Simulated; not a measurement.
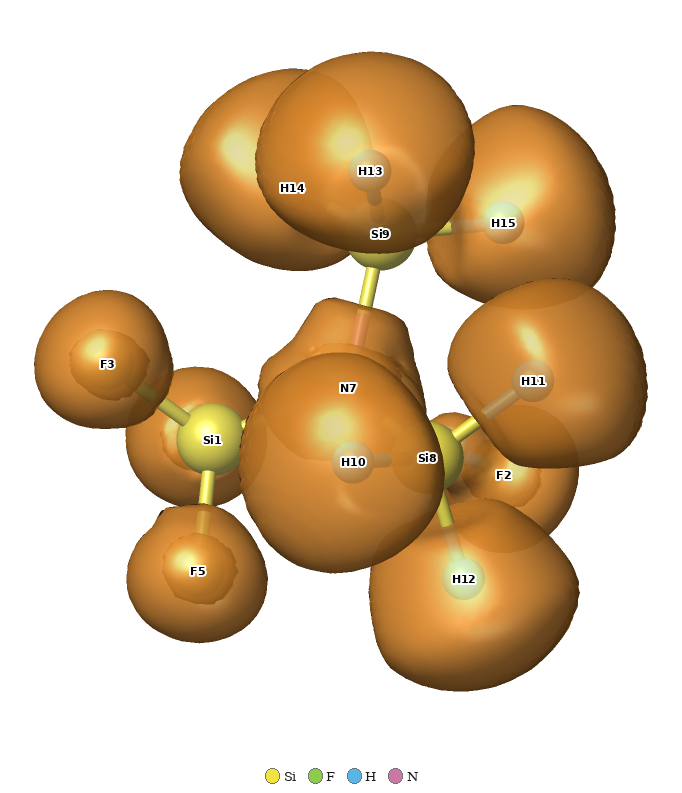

F$_{3}$H$_{6}$NSi$_{3}$···HF. Isosurface of the electron localisation function at 0.75 (orange), seen at a tilt. Only the valence region is drawn (cores and ρ < 0.01 e/Å³ removed).

The product side of a reaction path; geometry: PBE0-D4/def2-TZVP.

Theory: RKS PBE0-D4/def2-TZVPP.

```xyz
15

Si   -1.2477    0.1427   -1.2429
F     0.3231    2.5496    0.9811
F    -2.0065   -1.2000   -1.5543
F    -2.3306    1.1863   -0.7948
F    -0.5782    0.6430   -2.5753
H     0.1140    1.7153    0.6131
N    -0.0419   -0.0541   -0.0611
Si    1.6606   -0.2103   -0.5381
Si   -0.4677   -0.8412    1.4705
H     1.8216   -1.3224   -1.5056
H     2.3856   -0.5243    0.7174
H     2.1339    1.0611   -1.1247
H     0.0149   -2.2439    1.4600
H    -1.9460   -0.8061    1.5743
H     0.1648   -0.0957    2.5806
```

### Describe the localisation domains.

The ELF exceeds this value in six regions around hydrogen nuclei, one region on N in which the atom's valence shell and bonds are merged, three regions wrapped around F (its lone pairs, merged into a ring or cap) and one joined region spread over several atoms (F, H), in which their bonds and any lone pairs are merged.

Values along some short contacts:
N7···H6 (1.90 Å): the ELF dips to about 0.20 between them; by its geometry a hydrogen bond between the two molecules, with no shared pair. Si–F (1.57 Å): the ELF peaks at about 0.85 in the valence shell of F, 0.5 Å from its nucleus, and is about 0.55 at the midpoint.

Time and hardware: the PBE0-D4/def2-TZVPP run behind this (15 atoms in its input) took 2.5 s on one NVIDIA H100 GPU, with 2 threads of AMD EPYC 7R13. Launch command: `dft run in.yaml --threads 2 --pin off --events-out ev --progress --plain --max-ram 20480MiB --backend cuda --devices 0, --max-vram 18GiB`. The host and GPU were shared, so the time is rough. The program was a development build.
